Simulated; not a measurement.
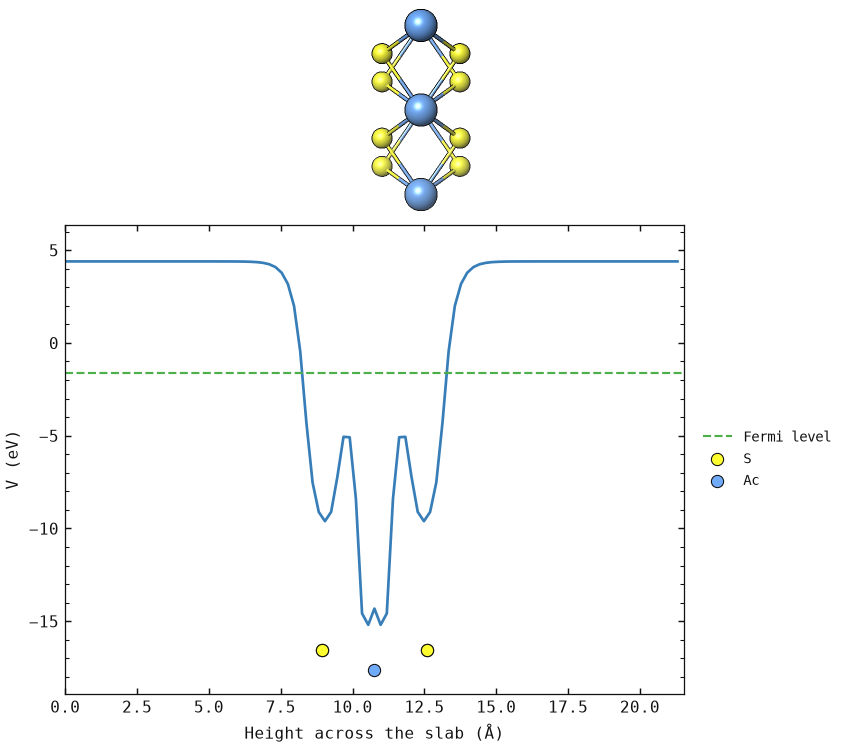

Plane-averaged electrostatic potential energy of an electron across the slab; circles at the bottom mark the heights of the atoms. The structure is drawn too.

The input:

```
crystal:
  lattice:
    - [4.5684803868, 0.0, 0.0]
    - [-2.2842401934, 3.9564200716, 0.0]
    - [0.0, 0.0, 21.5231073696]
  atoms:
    - { symbol: S, position: [0.3333333333, 0.6666666667, 0.4153814462] }
    - { symbol: S, position: [0.6666666667, 0.3333333333, 0.4153544835] }
    - { symbol: Ac, position: [0.0, 0.0, 0.5000001739] }
    - { symbol: S, position: [0.3333333333, 0.6666666667, 0.5846452156] }
    - { symbol: S, position: [0.6666666667, 0.3333333333, 0.5846186807] }
basis:
  ecutwfc: 600
  ecutrho_ratio: 5
kpoints:
  mp_grid: { grid: [9, 9, 1] }
  band_path:
    path:
      - [0.5, 0, 0]
      - [0, 0, 0]
      - [0.3333333333333, 0.3333333333333, 0]
      - [0.5, 0, 0]
    npoints: 12
hamiltonian:
  xc: pbe
  dispersion: d3bj
scf:
  occupations: { method: gaussian, width: 0.1 }
  n_extra_bands: 21
output:
  forces: true
  eigenvalues: true
  hubbard: { sites: [{ species: Ac, l: f }] }
  populations: true
  fatbands: true
  write_density: true
  write_potential: true
  elf: true
  volumetric_format: npy
efield:
  axis: 3
  dipole_correction: true
  ramp_width: 0.04
```

Run as:
```bash
dft run input.yaml --threads 2 --pin off --max-ram 5632MiB --backend cpu --events-out ev --progress --plain --runs-dir out
```

Question: What is the work function?

Answer: The work function is 6.00 eV, the same on both faces. The two vacuum levels agree, so the slab has no net dipole along its normal.

Question: How thick are slab and vacuum?

Answer: The outermost atoms are 3.6 Å apart, which leaves 17.9 Å of vacuum in a cell 21.5 Å high.

Spin-orbit coupling is left out, which matters for Ac.

Cost: the PBE+D3(BJ) single point behind this (5 atoms in its input) took 93 s of wall time on 2 threads of Arm Neoverse V2, with a peak memory of 1.7 GiB. The host was shared, and the program was a development build.
